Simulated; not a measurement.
# SbAs: electron bands

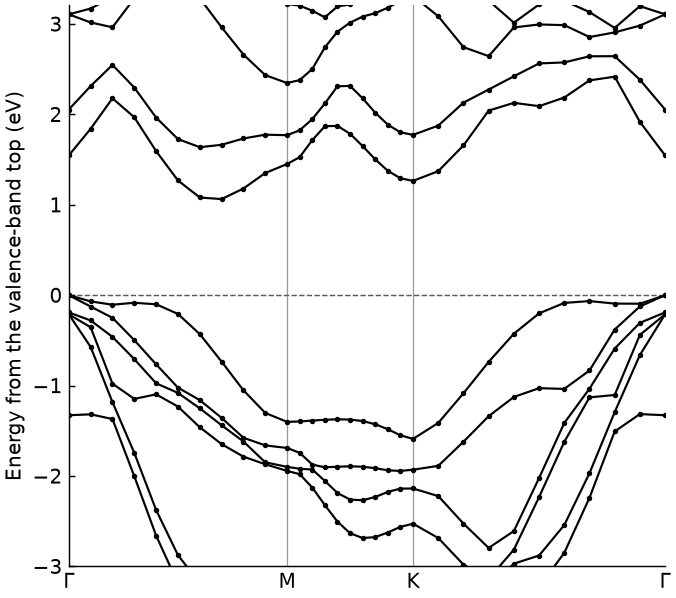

Two layers of SbAs; a = 3.832 Å in the plane. The plot shows bands calculated with the PBE functional (a plane-wave cutoff of 420 eV and 6 × 6 × 1 k-points). Dots are the computed points. Zero is the top of the valence band.

Along this path the valence-band top lies at Γ and the conduction-band bottom between M and Γ (about 30 % of the way from M). The gap between them is 1.06 eV and indirect; the smallest vertical gap is 1.48 eV, between Γ and M (about 50 % of the way from Γ). Gaps from PBE tend to fall short of measured ones, often by a third or more. Spin–orbit coupling is left out.

Cost of the run (SCF and bands, PBE, SbAs, 4 atoms, k-mesh 6×6×1, cutoff 420 eV): 17 s of wall time on 4 threads of Arm Neoverse N1, shared host.
